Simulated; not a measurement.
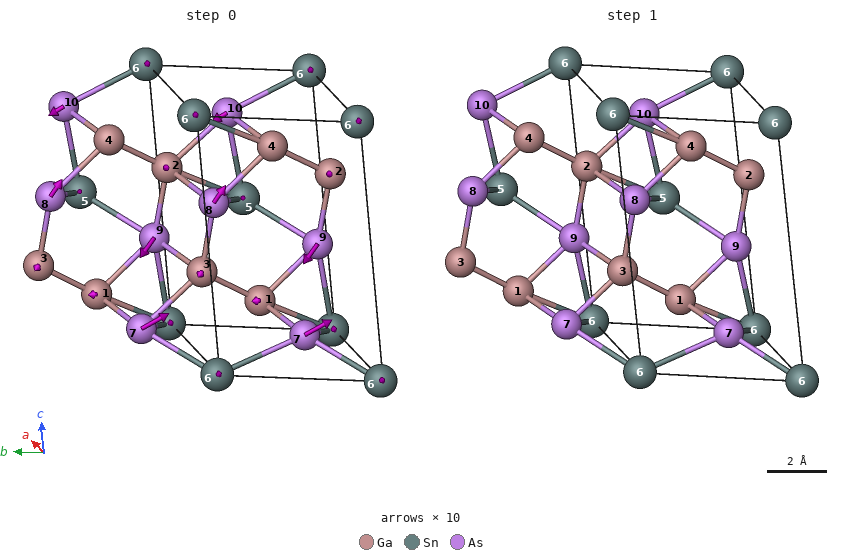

The structure of crystalline Ga₂SnAs₂ (a generated structure, set up in P1) (coarse preliminary run) before (left) and after (right) a relaxation, at one scale. The purple arrows give the displacements (the part carried along by the change of the cell is left out), magnified 10 times.

A ball-and-stick model of the cell of the calculation, reduced to other axes, repeated 1 × 2 × 1 with one cell outlined, seen from a free direction. Lengths and directions refer to the drawn axes.

Level of theory: DFT PBE, scalar-relativistic, plane waves, PAW. Set-up: plane-wave cutoff 420 eV; k-point mesh 6 × 6 × 6; occupations gaussian; smearing width 0.2 eV; no spin polarisation; cell and atoms relaxed; force threshold 0.025 eV/Å; at most 60 steps.

> Describe what moved and what it gained.

The run was cut off at its time limit before the relaxation converged, so the last structure is only a point on the way. Over 1 geometry step the energy falls by 10.4 meV per atom. The largest force component goes from 0.47 to 0.1 eV/Å. Pressure: −0.42 GPa at the start and 0.51 GPa at the end. The atom that moves furthest relative to the cell is As7 (0.11 Å roughly along [1 −3 1]). By element the largest moves are As 0.11 Å, Ga 0.03 Å, Sn 0.02 Å. The volume changes by −2.1 %, with a 5.032 → 4.985 Å (−0.9 %), b 5.667 → 5.624 Å (−0.8 %), c 9.035 → 9.005 Å (−0.3 %), α 83.6° → 81.9°, β 74.4° → 74.2°. Some distances before and after: Ga3–As7 2.863 → 2.671 Å, Ga4–As8 2.808 → 2.680 Å, Ga1–As9 2.778 → 2.656 Å, Ga2–As10 2.799 → 2.684 Å. Bond angles that change, for instance: As7–Ga1–As7 142.0° → 137.3°, Ga1–As7–Ga1 142.0° → 137.3°, Ga1–As7–Ga3 95.9° → 98.5°. The space group stays P1 (No. 1).

The PBE cell relaxation behind this (10 atoms in its input) was stopped at its time limit after 7.4 min of wall time on one thread of Intel Xeon at 2.8 GHz (Skylake/Cascade Lake), with a peak memory of 1.6 GiB. The command was `dft run input.yaml --threads 1 --pin off --max-ram 2560MiB --backend cpu --events-out ev --progress --plain --runs-dir out`. The host was shared, so the time is rough. The program was a development build.
